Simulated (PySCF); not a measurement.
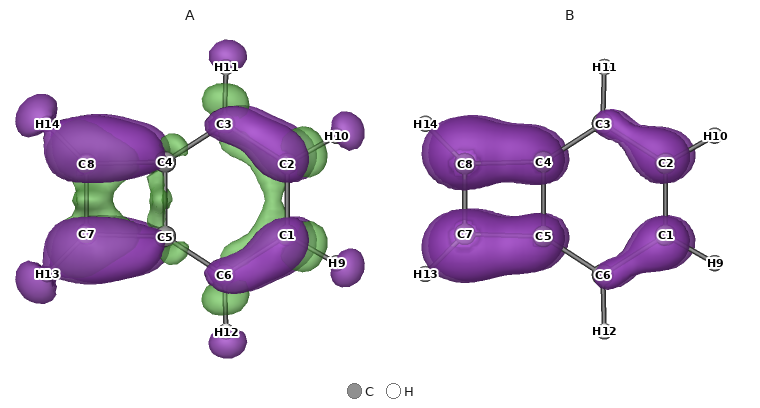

C$_{8}$H$_{6}$, SMILES `c1ccc2c(c1)C=C2`. The Fukui function f⁺ from two separate SCF calculations and the density of the LUMO, at ±0.02 e/Å³ (purple positive, green negative).

Level of theory: PBE0/def2-SVP (PySCF), at a geometry from GFN2-xTB. This is a single-reference result, which may miss multireference character in this system. No frequency check shows the geometry to be a minimum.

Geometry (Å), atoms numbered from 1:

```
C1       1.8220   -0.6835    0.0000
C2       1.8220    0.6835    0.0000
C3       0.6175    1.4413    0.0000
C4      -0.5188    0.7122    0.0000
C5      -0.5188   -0.7122    0.0000
C6       0.6175   -1.4413    0.0000
C7      -2.0256   -0.6709    0.0000
C8      -2.0256    0.6709    0.0000
H9       2.7622   -1.2156    0.0000
H10      2.7622    1.2156    0.0000
H11      0.6493    2.5205    0.0000
H12      0.6493   -2.5205    0.0000
H13     -2.7819   -1.4322    0.0000
H14     -2.7819    1.4322    0.0000
```

**Which panel is which, and how good is the frozen-orbital picture?**

A is f⁺ (it has negative regions), B the LUMO density. The LUMO lies on C7 and C8 (22 % each), C4 and C5 (12 % each) and C1 and C2 (8 % each); f⁺ (Hirshfeld-condensed) is largest on C7 and C8 (0.14 each) and C1 and C2 (0.08 each); the vertical electron affinity is −0.24 eV (the stability of the anion's solution wasn't checked; negative, but this basis has no diffuse functions, so it doesn't show that the anion is unbound). Relaxation shifts 27 % of the electron between atoms. The orbital energy is −1.58 eV.

The PySCF run took 110 s on 1 thread of Arm Neoverse V2, on a shared host, peak memory 0.71 GiB.
